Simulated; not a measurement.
The calculation's input:

```
crystal:
  periodic: [false, false, false]
  atoms:
    - {symbol: Mg, position_ang: [-0.065793, -1.267416, 0.238568]}
    - {symbol: C, position_ang: [-0.127332, -0.985910, 2.288374]}
    - {symbol: Cl, position_ang: [-0.024027, -2.074231, -1.820677]}
    - {symbol: H, position_ang: [0.026198, 0.837266, -0.408591]}
    - {symbol: Si, position_ang: [0.129281, 1.418087, -1.794453]}
    - {symbol: H, position_ang: [-0.002994, -1.926889, 2.832468]}
    - {symbol: H, position_ang: [0.663627, -0.306931, 2.621572]}
    - {symbol: H, position_ang: [-1.081095, -0.550243, 2.602330]}
    - {symbol: H, position_ang: [-1.079744, 1.040018, -2.555008]}
    - {symbol: H, position_ang: [0.184714, 2.886958, -1.587131]}
    - {symbol: H, position_ang: [1.376966, 0.929392, -2.417451]}
basis:
  gaussian: {orbitals: def2-TZVPP}
hamiltonian: {xc: pbe0, dispersion: d4}
output: {orbitals: {seedname: orbitals}}
```

Launched as:

```sh
dft run in.yaml --threads 4 --pin off --events-out ev --progress --plain --max-ram 9574MiB
```

The reactant side of a reaction path; geometry: PBE0-D4/def2-TZVP.

Computed with RKS PBE0-D4/def2-TZVPP.

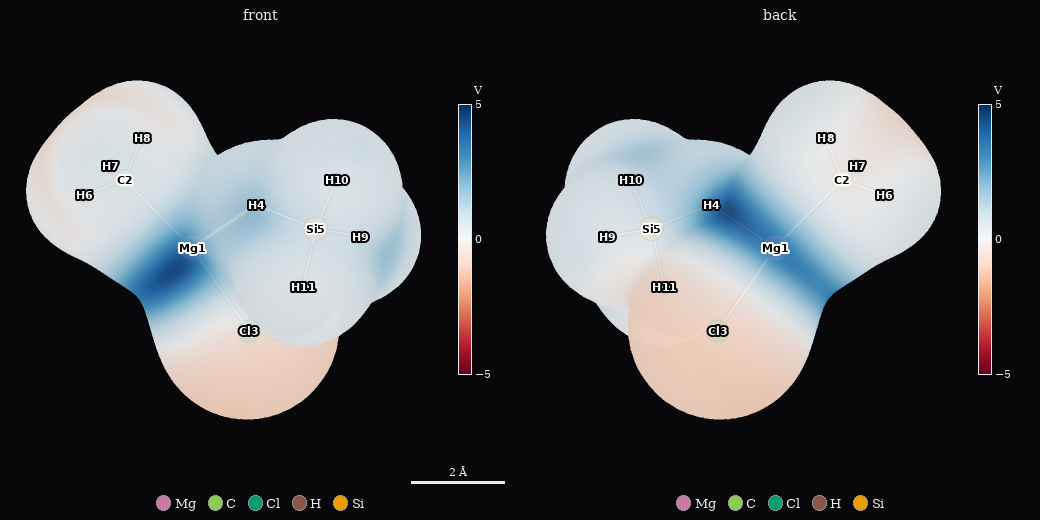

CH7ClMgSi. The electrostatic potential painted on the density surface at 0.002 e/bohr³, seen from the front and from behind; red is negative and blue positive.

Which sites attract a positive test charge, and which a negative one?

Answer. A positive charge is drawn to the negative regions and a negative charge to the positive ones. The most negative region (about −1.1 V) lies over Cl3, the most positive (about +4.4 V) over Mg1.

The PBE0-D4/def2-TZVPP run behind this (11 atoms in its input) took 5.5 s of wall time on 4 threads of Intel Xeon at 2.5 GHz. The host was shared, so the time is rough. The program was a development build.
